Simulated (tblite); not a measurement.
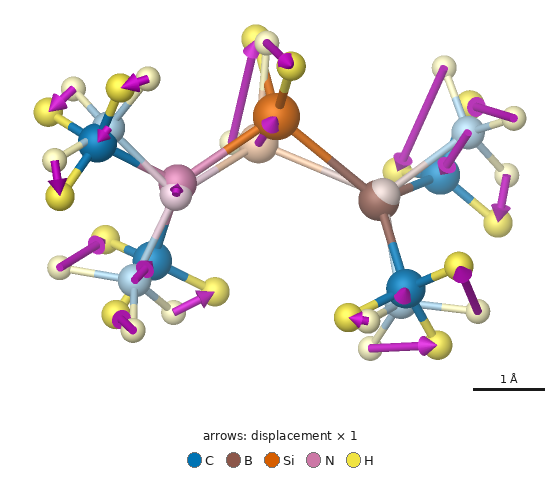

This is a relaxation of C$_{4}$H$_{14}$BNSi. The starting structure is drawn faded, the final one solid; purple arrows show the displacements, at their true length. The two geometries are superimposed by the best rigid fit.

A ball-and-stick model, seen at a tilt.

These are results of GFN2-xTB geometry optimisation, gas phase (tblite 0.8.0), not measurements. 

Q: Atoms of which element are displaced furthest, and by how much?

A: Hydrogen: up to 2.00 Å, against 1.05 Å for carbon.

Q: What happened in the run?

A: The largest move after the best rigid fit is that of an H atom, 2.00 Å. By element the largest moves are H 2.00 Å, C 1.05 Å, Si 0.80 Å, N 0.19 Å, B 0.10 Å. Some distances before and after: B–Si 1.934 → 1.966 Å, H–Si 1.460 → 1.491 Å, N–Si 1.763 → 1.733 Å, B–C 1.604 → 1.576 Å. Among the angles between lasting bonds that change: B–Si–H 105.9° → 115.3°, Si–N–C 112.2° → 120.7°, B–C–H 107.2° → 115.1°. Among other motions, groups turn about B–C by about 80°, B–Si by about 75°, B–C by about 50°. The energy falls by 0.607 eV in 251 geometry steps.

Run time: the GFN2-xTB geometry optimisation behind this (21 atoms in its input) needed 2 s (wall time) on one thread of Arm Neoverse V1, with a peak memory of 0.18 GiB. The host was shared, so the time is rough.
